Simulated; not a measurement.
**ClF3H2OZr: two geometries relaxed**

Are the two ends of the reaction (ligand exchange) separate minima, and which lies lower? Each is relaxed from a guess. Meant to form: Zr1–O6, H8–Cl2; to break: Zr1–Cl2, H8–O6. The start is a guess near the saddle point, from which both ends are pulled out.

All numbers below are computed with an electronic-structure code (RKS PBE/def2-SVP).

**1. Starting point**

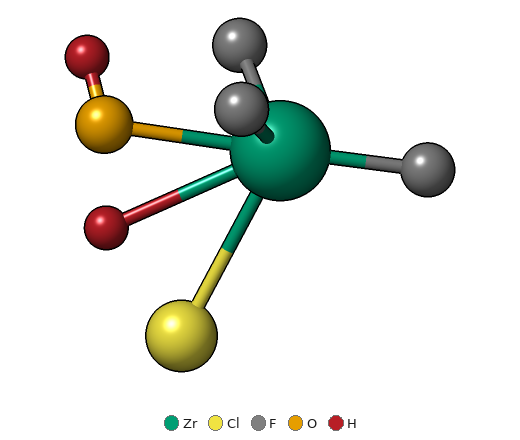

The starting structure, seen from a chosen angle (zirconium teal, chlorine yellow, fluorine grey, oxygen amber, hydrogen red).

As a file:

```xyz
8

Zr    0.0000    0.0000    0.0000
Cl    0.0000    0.0000    2.8700
F     1.8671    0.0000   -0.6593
F    -0.9326    1.6157   -0.6593
F    -0.9326   -1.6157   -0.6593
O    -2.2491    0.0000    0.7473
H    -2.7942   -0.6297    0.1759
H    -1.5726    0.0000    2.0020
```

**2. A restrained relaxation towards end A**

Springs on the bonds that form and break draw the guess towards this end; the thresholds are loose.

File input.yaml:

```yaml
crystal:
  periodic: [false, false, false]
  atoms:
    - { symbol: Zr, position_ang: [0.0, 0.0, 0.0] }
    - { symbol: Cl, position_ang: [0.0, 0.0, 2.87] }
    - { symbol: F, position_ang: [1.8671, 0.0, -0.6593] }
    - { symbol: F, position_ang: [-0.9326, 1.6157, -0.6593] }
    - { symbol: F, position_ang: [-0.9326, -1.6157, -0.6593] }
    - { symbol: O, position_ang: [-2.2491, 0.0, 0.7473] }
    - { symbol: H, position_ang: [-2.7942, -0.6297, 0.1759] }
    - { symbol: H, position_ang: [-1.5726, 0.0, 2.002] }
basis:
  gaussian: { orbitals: def2-SVP }
hamiltonian:
  xc: pbe
relax:
  f_tol: 0.15
  max_steps: 25
  restrain:
    - { distance: [0, 5], at: 3.27, k: 30.0 }
    - { distance: [7, 1], at: 2.57, k: 30.0 }
    - { distance: [0, 1], at: 2.52, k: 30.0 }
    - { distance: [7, 5], at: 1.01, k: 30.0 }
```

On the command line:

```bash
> dft run input.yaml --threads 4 --pin off --max-ram 5120MiB --backend cpu --events-out ev --progress --plain --runs-dir out
```

What it wrote, shortened:

```text
Warning: RAYON_NUM_THREADS=4 ignored (pool sized by the plan → 4); use --threads N
[...]
Functional definition: PBE
[...]
1176 factors; their error is unknown
[...]
mean field -24013.95226257 eV, -882.4964684079 hartree, gradient 1.4e-5 eV, S^2 0.000000; 0 other end points of the search recorded, 0 dependent functions left out
[...]
reference -24013.95234171 eV, -882.4964713162 hartree; 33, 33 occupied and 82, 82 virtual orbitals, 1176 factors
relax step   1: F+E_penalty+E_count = -24013.95226257 eV  Δ(F+E_penalty+E_count) = +0.000e0 eV  max|allowed force component| = 3.150e0 eV/Å  E_restraint = 25.55696779 eV  max|allowed force component, restraints' pulls added| = 2.725e1 eV/Å  Δτ_max = 0.0000 Å  (31 SCF iters, accepted)
[...]
relax step   3: F+E_penalty+E_count = -24014.76965080 eV  Δ(F+E_penalty+E_count) = -5.928e-1 eV  max|allowed force component| = 6.216e0 eV/Å  E_restraint = 3.86025351 eV  max|allowed force component, restraints' pulls added| = 1.041e1 eV/Å  Δτ_max = 0.1948 Å  (35 SCF iters, accepted)
[...]
relax step   5: F+E_penalty+E_count = -24016.11578048 eV  Δ(F+E_penalty+E_count) = -5.726e-1 eV  max|allowed force component| = 1.513e0 eV/Å  E_restraint = 0.05075922 eV  max|allowed force component, restraints' pulls added| = 1.699e0 eV/Å  Δτ_max = 0.1941 Å  (34 SCF iters, accepted)
[...]
relax step  10: F+E_penalty+E_count = -24016.34668513 eV  Δ(F+E_penalty+E_count) = -1.471e-2 eV  max|allowed force component| = 1.264e0 eV/Å  E_restraint = 0.02766200 eV  max|allowed force component, restraints' pulls added| = 1.438e-1 eV/Å  Δτ_max = 0.0977 Å  (29 SCF iters, accepted)
  distance Zr 0 - O 5 = 3.2512 Å
  distance H 7 - Cl 1 = 2.5718 Å
  distance Zr 0 - Cl 1 = 2.4848 Å
  distance H 7 - O 5 = 0.9943 Å
1176 factors; their error is unknown
[...]
mean field -24016.34668513 eV, -882.5844618142 hartree, gradient 2.5e-5 eV, S^2 0.000000; 1 other end points of the search recorded, 0 dependent functions left out
[...]
reference -24016.34676386 eV, -882.5844647072 hartree; 33, 33 occupied and 82, 82 virtual orbitals, 1176 factors
Total energy: -24016.34676386 eV, -882.5844647072 hartree
Atom 0 at     0.243710     0.087667    -0.088740 Å, force    -0.516770    -0.041638     1.263841 eV/Å
Atom 1 at     0.191846     0.000696     2.393956 Å, force     0.061444     0.036235    -1.031902 eV/Å
Atom 2 at     2.079221    -0.027443    -0.552098 Å, force    -0.010940    -0.002091    -0.001640 eV/Å
Atom 3 at    -0.346935     1.708347    -0.881280 Å, force    -0.003200     0.017026     0.000035 eV/Å
Atom 4 at    -0.555195    -1.441840    -0.893063 Å, force    -0.006436    -0.009412    -0.012433 eV/Å
Atom 5 at    -2.790637     0.032064     1.077409 Å, force     0.770700    -0.184334     0.270048 eV/Å
Atom 6 at    -3.098539    -0.858799     0.813679 Å, force     0.018894     0.088495     0.076320 eV/Å
Atom 7 at    -2.337472    -0.130392     1.947436 Å, force    -0.313690     0.095718    -0.564268 eV/Å
Dipole moment:    -0.219661    -0.295133     0.074869 e Å
```

It took 26 s on 4 threads of Arm Neoverse N1, shared host; peak memory 0.17 GiB.

The steps of the relaxation:

| step | energy from step 1 (eV) | largest force component (eV/Å) |
| --- | --- | --- |
| 1 | 0.0000 | 3.1501 |
| 2 | -0.2246 | 5.0945 |
| 3 | -0.8174 | 6.2155 |
| 4 | -1.5909 | 4.1916 |
| 5 | -2.1635 | 1.5126 |
| 6 | -2.2539 | 1.6859 |
| 7 | -2.3556 | 1.2384 |
| 8 | -2.3797 | 1.3370 |
| 9x | -2.3724 | 1.1134 |
| 10 | -2.3944 | 1.2638 |

Step 1 is the start. 1 step was tried and not accepted (9; marked x where the table lists them). Energies and forces in the table leave out the springs, which the log lists apart; the run stops on the force with the springs' pull added.

After: Bond lengths: Zr1–Cl2 2.485 Å, Zr1–F3 1.897 Å, Zr1–F4 1.898 Å, Zr1–F5 1.904 Å, O6–H7 0.979 Å, O6–H8 0.994 Å. Angles: Cl2–Zr1–F3 105.2°, Cl2–Zr1–F4 116.1°, Cl2–Zr1–F5 112.7°, F3–Zr1–F4 104.5°, F3–Zr1–F5 104.7°, F4–Zr1–F5 112.3°, H7–O6–H8 103.3°.

Pairs that crossed the distance rule for bonds on the way: came closer O6–H8; moved apart Zr1–O6.

**3. Relaxing end A**

It starts where the restrained run ended.

File input.yaml:

```yaml
crystal:
  periodic: [false, false, false]
  atoms:
    - { symbol: Zr, position_ang: [0.24371, 0.087667, -0.08874] }
    - { symbol: Cl, position_ang: [0.191846, 0.000696, 2.393956] }
    - { symbol: F, position_ang: [2.079221, -0.027443, -0.552098] }
    - { symbol: F, position_ang: [-0.346935, 1.708347, -0.88128] }
    - { symbol: F, position_ang: [-0.555195, -1.44184, -0.893063] }
    - { symbol: O, position_ang: [-2.790637, 0.032064, 1.077409] }
    - { symbol: H, position_ang: [-3.098539, -0.858799, 0.813679] }
    - { symbol: H, position_ang: [-2.337472, -0.130392, 1.947436] }
basis:
  gaussian: { orbitals: def2-SVP }
hamiltonian:
  xc: pbe
relax:
  f_tol: 0.03
  max_steps: 50
```

On the command line:

```bash
> dft run input.yaml --threads 4 --pin off --max-ram 5120MiB --backend cpu --events-out ev --progress --plain --runs-dir out
```

What it wrote, shortened:

```text
Warning: RAYON_NUM_THREADS=4 ignored (pool sized by the plan → 4); use --threads N
[...]
[... 1 set-up line as earlier in the session ...]
[...]
1176 factors; their error is unknown
[...]
mean field -24016.34667482 eV, -882.5844614352 hartree, gradient 1.0e-5 eV, S^2 0.000000; 0 other end points of the search recorded, 0 dependent functions left out
[...]
reference -24016.34675383 eV, -882.5844643388 hartree; 33, 33 occupied and 82, 82 virtual orbitals, 1176 factors
relax step   1: F+E_penalty+E_count = -24016.34667482 eV  Δ(F+E_penalty+E_count) = +0.000e0 eV  max|allowed force component| = 1.264e0 eV/Å  Δτ_max = 0.0000 Å  (29 SCF iters, accepted)
[...]
relax step   4: F+E_penalty+E_count = -24016.81951240 eV  Δ(F+E_penalty+E_count) = -1.499e-1 eV  max|allowed force component| = 1.395e0 eV/Å  Δτ_max = 0.1905 Å  (34 SCF iters, accepted)
[...]
reference -24016.88423753 eV, -882.6042165004 hartree; 33, 33 occupied and 82, 82 virtual orbitals, 1176 factors
Total energy: -24016.88423753 eV, -882.6042165004 hartree
Atom 0 at    -0.037578     0.068680     0.070283 Å, force     0.002269     0.003212     0.003322 eV/Å
Atom 1 at     0.285323     0.086399     2.457629 Å, force    -0.001811     0.000212    -0.000869 eV/Å
Atom 2 at     1.780274    -0.117250    -0.483256 Å, force    -0.002476    -0.000422    -0.001286 eV/Å
Atom 3 at    -0.519655     1.739102    -0.717440 Å, force    -0.000062     0.000424     0.000358 eV/Å
Atom 4 at    -0.774688    -1.482342    -0.801827 Å, force    -0.000526    -0.003414    -0.001971 eV/Å
Atom 5 at    -2.289053    -0.031351     0.874666 Å, force    -0.002872    -0.014934    -0.000576 eV/Å
Atom 6 at    -2.768793    -0.825035     0.563660 Å, force     0.013739     0.023699     0.021641 eV/Å
Atom 7 at    -2.289832    -0.067903     1.853583 Å, force    -0.008262    -0.008776    -0.020618 eV/Å
Dipole moment:    -0.836746    -0.267120     0.302207 e Å
```

Run time: 35 s. Hardware: 4 threads of Arm Neoverse N1, shared host; peak memory 0.17 GiB.

Relaxation path:

| step | energy from step 1 (eV) | largest force component (eV/Å) |
| --- | --- | --- |
| 1 | 0.0000 | 1.2642 |
| 2 | -0.1662 | 1.1265 |
| 3 | -0.3229 | 1.3062 |
| 4 | -0.4728 | 1.3947 |
| 5 | -0.5129 | 0.5838 |
| 6 | -0.5149 | 0.4045 |
| 7 | -0.5217 | 0.5883 |
| 8x | -0.5209 | 0.4446 |
| 9x | -0.5164 | 0.2765 |
| 10 | -0.5354 | 0.0419 |
| 11 | -0.5364 | 0.0238 |
| 12 | -0.5371 | 0.0505 |
| 13 | -0.5374 | 0.0465 |
| 14 | -0.5375 | 0.0237 |

Step 1 is the start. 2 steps were tried and not accepted (8, 9; marked x where the table lists them).

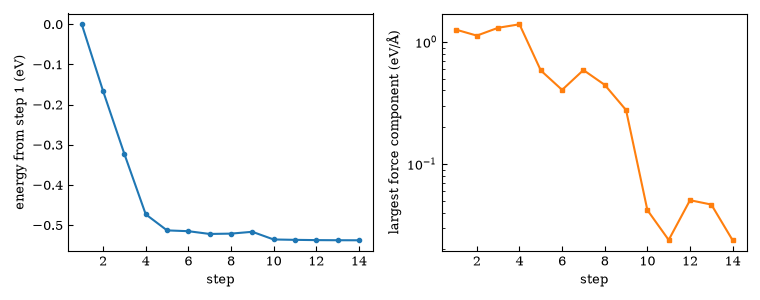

Energy and largest force along the relaxation.

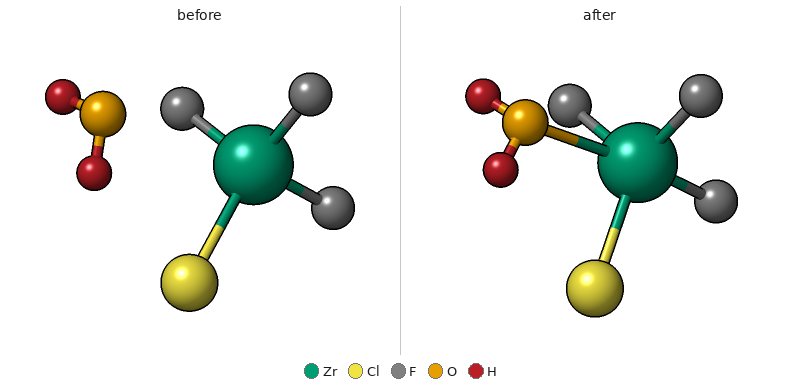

Before and after, at one scale.

After: Bond lengths: Zr1–Cl2 2.409 Å, Zr1–F3 1.909 Å, Zr1–F4 1.909 Å, Zr1–F5 1.926 Å, Zr1–O6 2.393 Å, O6–H7 0.978 Å, O6–H8 0.980 Å. Angles: Cl2–Zr1–F3 99.2°, Cl2–Zr1–F4 115.9°, Cl2–Zr1–F5 120.4°, Cl2–Zr1–O6 78.1°, F3–Zr1–F4 101.9°, F3–Zr1–F5 98.9°, F3–Zr1–O6 171.6°, F4–Zr1–F5 114.9°, F4–Zr1–O6 86.4°, F5–Zr1–O6 76.0°, Zr1–O6–H7 112.9°, Zr1–O6–H8 109.8°, H7–O6–H8 106.7°.

Pairs that crossed the distance rule for bonds on the way: came closer Zr1–O6.

**4. Pulling towards end B**

Springs on the bonds that form and break draw the guess towards this end; the thresholds are loose.

File input.yaml:

```yaml
crystal:
  periodic: [false, false, false]
  atoms:
    - { symbol: Zr, position_ang: [0.0, 0.0, 0.0] }
    - { symbol: Cl, position_ang: [0.0, 0.0, 2.87] }
    - { symbol: F, position_ang: [1.8671, 0.0, -0.6593] }
    - { symbol: F, position_ang: [-0.9326, 1.6157, -0.6593] }
    - { symbol: F, position_ang: [-0.9326, -1.6157, -0.6593] }
    - { symbol: O, position_ang: [-2.2491, 0.0, 0.7473] }
    - { symbol: H, position_ang: [-2.7942, -0.6297, 0.1759] }
    - { symbol: H, position_ang: [-1.5726, 0.0, 2.002] }
basis:
  gaussian: { orbitals: def2-SVP }
hamiltonian:
  xc: pbe
relax:
  f_tol: 0.15
  max_steps: 25
  restrain:
    - { distance: [0, 5], at: 2.07, k: 30.0 }
    - { distance: [7, 1], at: 1.37, k: 30.0 }
    - { distance: [0, 1], at: 3.72, k: 30.0 }
    - { distance: [7, 5], at: 2.21, k: 30.0 }
output:
  orbitals: {}
```

On the command line:

```bash
> dft run input.yaml --threads 4 --pin off --max-ram 5120MiB --backend cpu --events-out ev --progress --plain --runs-dir out
```

What it wrote, shortened:

```text
Warning: RAYON_NUM_THREADS=4 ignored (pool sized by the plan → 4); use --threads N
[...]
[... 1 set-up line as earlier in the session ...]
[...]
1176 factors; their error is unknown
[...]
mean field -24013.95226257 eV, -882.4964684079 hartree, gradient 1.4e-5 eV, S^2 0.000000; 0 other end points of the search recorded, 0 dependent functions left out
[...]
reference -24013.95234171 eV, -882.4964713162 hartree; 33, 33 occupied and 82, 82 virtual orbitals, 1176 factors
relax step   1: F+E_penalty+E_count = -24013.95226257 eV  Δ(F+E_penalty+E_count) = +0.000e0 eV  max|allowed force component| = 3.150e0 eV/Å  E_restraint = 24.14542579 eV  max|allowed force component, restraints' pulls added| = 2.509e1 eV/Å  Δτ_max = 0.0000 Å  (31 SCF iters, accepted)
[...]
relax step   9: F+E_penalty+E_count = -24015.74075048 eV  Δ(F+E_penalty+E_count) = -9.487e-2 eV  max|allowed force component| = 1.065e0 eV/Å  E_restraint = 0.03458034 eV  max|allowed force component, restraints' pulls added| = 1.686e-1 eV/Å  Δτ_max = 0.1997 Å  (31 SCF iters, accepted)
[...]
relax step  10: F+E_penalty+E_count = -24015.78454368 eV  Δ(F+E_penalty+E_count) = -4.379e-2 eV  max|allowed force component| = 9.796e-1 eV/Å  E_restraint = 0.03510092 eV  max|allowed force component, restraints' pulls added| = 3.185e-1 eV/Å  Δτ_max = 0.1999 Å  (32 SCF iters, accepted)
  distance Zr 0 - O 5 = 2.0313 Å
  distance H 7 - Cl 1 = 1.3418 Å
  distance Zr 0 - Cl 1 = 3.7227 Å
  distance H 7 - O 5 = 2.2036 Å
[...]
1176 factors; their error is unknown
[...]
mean field -24015.77341082 eV, -882.5633943717 hartree, gradient 8.9e-5 eV, S^2 0.000000; 0 other end points of the search recorded, 0 dependent functions left out
[...]
reference -24015.77348878 eV, -882.5633972368 hartree; 33, 33 occupied and 82, 82 virtual orbitals, 1176 factors
```

**5. The output, continued: pulled along the bonds that form and break, towards end B**

The log, continued:

```text
relax step  11: F+E_penalty+E_count = -24015.77341082 eV  Δ(F+E_penalty+E_count) = +1.113e-2 eV  max|allowed force component| = 2.283e0 eV/Å  E_restraint = 0.02287947 eV  max|allowed force component, restraints' pulls added| = 1.441e0 eV/Å  Δτ_max = 0.1995 Å  (31 SCF iters, accepted)
  distance Zr 0 - O 5 = 2.0333 Å
  distance H 7 - Cl 1 = 1.3630 Å
  distance Zr 0 - Cl 1 = 3.7314 Å
  distance H 7 - O 5 = 2.2102 Å
these checks for a lower state are left out or cut short: starts, cluster_reference, orbital_swaps, neighbouring_geometries, increment
1176 factors; their error is unknown
mean field -24015.85078123 eV, -882.5662376819 hartree, gradient 2.5e-5 eV, S^2 0.000000; 0 other end points of the search recorded, 0 dependent functions left out
the calculation of the forces begins
reference -24015.85085935 eV, -882.5662405529 hartree; 33, 33 occupied and 82, 82 virtual orbitals, 1176 factors
relax step  12: F+E_penalty+E_count = -24015.85078123 eV  Δ(F+E_penalty+E_count) = -7.737e-2 eV  max|allowed force component| = 1.233e0 eV/Å  E_restraint = 0.03115222 eV  max|allowed force component, restraints' pulls added| = 3.824e-1 eV/Å  Δτ_max = 0.2000 Å  (31 SCF iters, accepted)
  distance Zr 0 - O 5 = 2.0306 Å
  distance H 7 - Cl 1 = 1.3473 Å
  distance Zr 0 - Cl 1 = 3.7196 Å
  distance H 7 - O 5 = 2.2075 Å
these checks for a lower state are left out or cut short: starts, cluster_reference, orbital_swaps, neighbouring_geometries, increment
1176 factors; their error is unknown
mean field -24015.84077930 eV, -882.5658701177 hartree, gradient 2.3e-5 eV, S^2 0.000000; 0 other end points of the search recorded, 0 dependent functions left out
the calculation of the forces begins
reference -24015.84085760 eV, -882.5658729954 hartree; 33, 33 occupied and 82, 82 virtual orbitals, 1176 factors
relax step  13: F+E_penalty+E_count = -24015.84077930 eV  Δ(F+E_penalty+E_count) = +1.000e-2 eV  max|allowed force component| = 1.184e0 eV/Å  E_restraint = 0.02840280 eV  max|allowed force component, restraints' pulls added| = 1.184e0 eV/Å  Δτ_max = 0.1996 Å  (33 SCF iters, rejected (line search))
  distance Zr 0 - O 5 = 2.0327 Å
  distance H 7 - Cl 1 = 1.3526 Å
  distance Zr 0 - Cl 1 = 3.7294 Å
  distance H 7 - O 5 = 2.2208 Å
these checks for a lower state are left out or cut short: starts, cluster_reference, orbital_swaps, neighbouring_geometries, increment
1176 factors; their error is unknown
mean field -24015.87263052 eV, -882.5670406286 hartree, gradient 1.1e-5 eV, S^2 0.000000; 0 other end points of the search recorded, 0 dependent functions left out
the calculation of the forces begins
reference -24015.87270865 eV, -882.5670434996 hartree; 33, 33 occupied and 82, 82 virtual orbitals, 1176 factors
relax step  14: F+E_penalty+E_count = -24015.87263052 eV  Δ(F+E_penalty+E_count) = -2.185e-2 eV  max|allowed force component| = 1.155e0 eV/Å  E_restraint = 0.03529251 eV  max|allowed force component, restraints' pulls added| = 2.234e-1 eV/Å  Δτ_max = 0.0996 Å  (28 SCF iters, accepted)
  distance Zr 0 - O 5 = 2.0291 Å
  distance H 7 - Cl 1 = 1.3444 Å
  distance Zr 0 - Cl 1 = 3.7182 Å
  distance H 7 - O 5 = 2.2055 Å
these checks for a lower state are left out or cut short: starts, cluster_reference, orbital_swaps, neighbouring_geometries, increment
1176 factors; their error is unknown
mean field evaluation 128: about -24015.8865 eV, gradient 6.8e-6 eV
mean field -24015.88648170 eV, -882.5675496498 hartree, gradient 6.7e-6 eV, S^2 0.000000; 0 other end points of the search recorded, 0 dependent functions left out
the calculation of the forces begins
reference -24015.88655978 eV, -882.5675525195 hartree; 33, 33 occupied and 82, 82 virtual orbitals, 1176 factors
relax step  15: F+E_penalty+E_count = -24015.88648170 eV  Δ(F+E_penalty+E_count) = -1.385e-2 eV  max|allowed force component| = 1.018e0 eV/Å  E_restraint = 0.03744567 eV  max|allowed force component, restraints' pulls added| = 1.953e-1 eV/Å  Δτ_max = 0.0977 Å  (29 SCF iters, accepted)
  distance Zr 0 - O 5 = 2.0276 Å
  distance H 7 - Cl 1 = 1.3443 Å
  distance Zr 0 - Cl 1 = 3.7190 Å
  distance H 7 - O 5 = 2.2045 Å
these checks for a lower state are left out or cut short: starts, cluster_reference, orbital_swaps, neighbouring_geometries, increment
1176 factors; their error is unknown
mean field -24015.89243119 eV, -882.5677682896 hartree, gradient 2.2e-5 eV, S^2 0.000000; 0 other end points of the search recorded, 0 dependent functions left out
the calculation of the forces begins
reference -24015.89250933 eV, -882.5677711614 hartree; 33, 33 occupied and 82, 82 virtual orbitals, 1176 factors
relax step  16: F+E_penalty+E_count = -24015.89243119 eV  Δ(F+E_penalty+E_count) = -5.949e-3 eV  max|allowed force component| = 9.674e-1 eV/Å  E_restraint = 0.03589243 eV  max|allowed force component, restraints' pulls added| = 2.727e-1 eV/Å  Δτ_max = 0.1465 Å  (32 SCF iters, accepted)
  distance Zr 0 - O 5 = 2.0275 Å
  distance H 7 - Cl 1 = 1.3459 Å
  distance Zr 0 - Cl 1 = 3.7216 Å
  distance H 7 - O 5 = 2.2117 Å
these checks for a lower state are left out or cut short: starts, cluster_reference, orbital_swaps, neighbouring_geometries, increment
1176 factors; their error is unknown
mean field -24015.90675528 eV, -882.5682946904 hartree, gradient 2.2e-5 eV, S^2 0.000000; 0 other end points of the search recorded, 0 dependent functions left out
the calculation of the forces begins
reference -24015.90683321 eV, -882.5682975543 hartree; 33, 33 occupied and 82, 82 virtual orbitals, 1176 factors
relax step  17: F+E_penalty+E_count = -24015.90675528 eV  Δ(F+E_penalty+E_count) = -1.432e-2 eV  max|allowed force component| = 1.013e0 eV/Å  E_restraint = 0.04285460 eV  max|allowed force component, restraints' pulls added| = 3.123e-2 eV/Å  Δτ_max = 0.0782 Å  (28 SCF iters, accepted)
  distance Zr 0 - O 5 = 2.0261 Å
  distance H 7 - Cl 1 = 1.3405 Å
  distance Zr 0 - Cl 1 = 3.7150 Å
  distance H 7 - O 5 = 2.2039 Å
1176 factors; their error is unknown
mean field evaluation 160: about -24015.9068 eV, gradient 6.2e-4 eV
mean field -24015.90675528 eV, -882.5682946904 hartree, gradient 2.2e-5 eV, S^2 0.000000; 1 other end points of the search recorded, 0 dependent functions left out
the calculation of the forces begins
reference -24015.90683321 eV, -882.5682975543 hartree; 33, 33 occupied and 82, 82 virtual orbitals, 1176 factors
Total energy: -24015.90683321 eV, -882.5682975543 hartree
Atom 0 at    -0.432426    -0.154488    -0.483699 Å, force    -0.986445    -0.286991     0.937805 eV/Å
Atom 1 at    -0.218365     1.018871     3.034674 Å, force    -0.668191    -0.566086    -0.368862 eV/Å
Atom 2 at     1.262667    -0.834464     0.077512 Å, force     0.011454    -0.008366     0.000059 eV/Å
Atom 3 at    -0.412299     1.737965    -0.753165 Å, force     0.011261    -0.017182     0.000031 eV/Å
Atom 4 at    -0.828610    -0.912062    -2.188386 Å, force     0.005007    -0.004248    -0.004551 eV/Å
Atom 5 at    -1.916056    -0.716608     0.776473 Å, force     1.013048     0.439621    -0.648836 eV/Å
Atom 6 at    -2.846150    -0.989134     0.706921 Å, force     0.010479    -0.006264    -0.001909 eV/Å
Atom 7 at    -1.222762     0.220220     2.646970 Å, force     0.603386     0.449516     0.086264 eV/Å
Dipole moment:    -0.566710    -0.256511     0.037491 e Å
```

Wall time 42 s (4 threads of Arm Neoverse N1, shared host); peak memory 0.17 GiB.

The steps of the relaxation:

| step | energy from step 1 (eV) | largest force component (eV/Å) |
| --- | --- | --- |
| 1 | 0.0000 | 3.1501 |
| 2 | 0.3410 | 2.2779 |
| 3 | 0.3686 | 2.0634 |
| 4 | -0.3272 | 1.0762 |
| 5 | -0.8326 | 1.0222 |
| 6 | -1.2066 | 1.0779 |
| 7 | -1.4939 | 1.1154 |
| 8 | -1.6936 | 1.0319 |
| 9 | -1.7885 | 1.0650 |
| 10 | -1.8323 | 0.9796 |
| 11 | -1.8211 | 2.2828 |
| 12 | -1.8985 | 1.2330 |
| 13x | -1.8885 | 1.1841 |
| 14 | -1.9204 | 1.1552 |
| 15 | -1.9342 | 1.0181 |
| 16 | -1.9402 | 0.9674 |
| 17 | -1.9545 | 1.0130 |

Step 1 is the start. 1 step was tried and not accepted (13; marked x where the table lists them). Energies and forces in the table leave out the springs, which the log lists apart; the run stops on the force with the springs' pull added.

After: Bond lengths: Zr1–F3 1.911 Å, Zr1–F4 1.912 Å, Zr1–F5 1.907 Å, Zr1–O6 2.026 Å, O6–H7 0.972 Å, Cl2–H8 1.341 Å. Angles: F3–Zr1–F4 112.6°, F3–Zr1–F5 107.8°, F3–Zr1–O6 111.6°, F4–Zr1–F5 105.6°, F4–Zr1–O6 111.7°, F5–Zr1–O6 107.1°, Zr1–O6–H7 137.2°.

Pairs that crossed the distance rule for bonds on the way: came closer Cl2–H8; moved apart Zr1–Cl2.

(Continued in part 2 of 2.)
